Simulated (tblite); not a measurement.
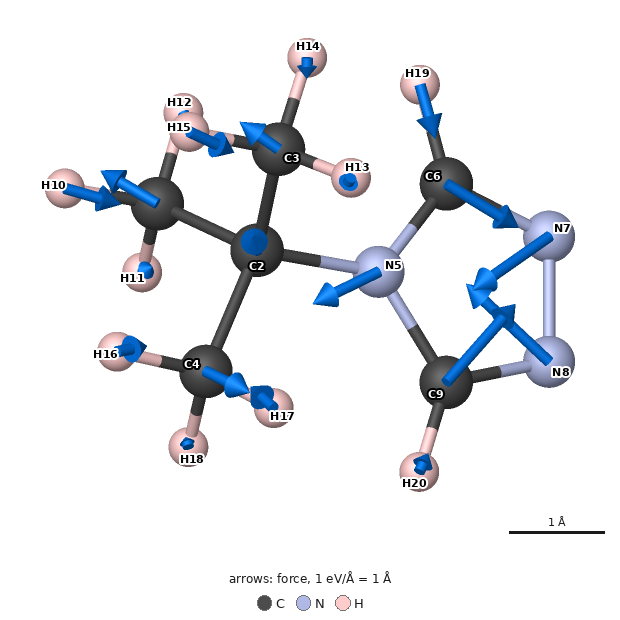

Starting geometry of C$_{6}$H$_{11}$N$_{3}$ with the computed forces as blue arrows. Style: ball-and-stick. Shown at a tilt.

These are results of tblite, GFN2-xTB geometry optimisation, gas phase, not measurements. 

### Is this structure relaxed? If not, where do the atoms go?

It isn't relaxed: the largest force vector, on a C atom, is 1.28 eV/Å. The final displacements follow the starting forces only in part (cosine between the two patterns 0.50). The largest move after the best rigid fit is that of an N atom, 0.050 Å. Largest moves by element: N 0.050 Å, H 0.049 Å, C 0.037 Å. Near-neighbour distances that change, for instance: N–N 1.368 → 1.342 Å, C–H 1.108 → 1.087 Å, C–N 1.317 → 1.297 Å, C–C 1.549 → 1.532 Å. Among the angles between lasting bonds that change: C–C–N 112.5° → 109.9°, C–N–C 105.0° → 102.9°, C–C–H 112.4° → 110.3°. After 21 geometry steps the energy has fallen by 11.9 kJ/mol. The run took 0.3 s on 1 thread of Intel(R) Xeon(R) Platinum 8488C, with other jobs on the host.
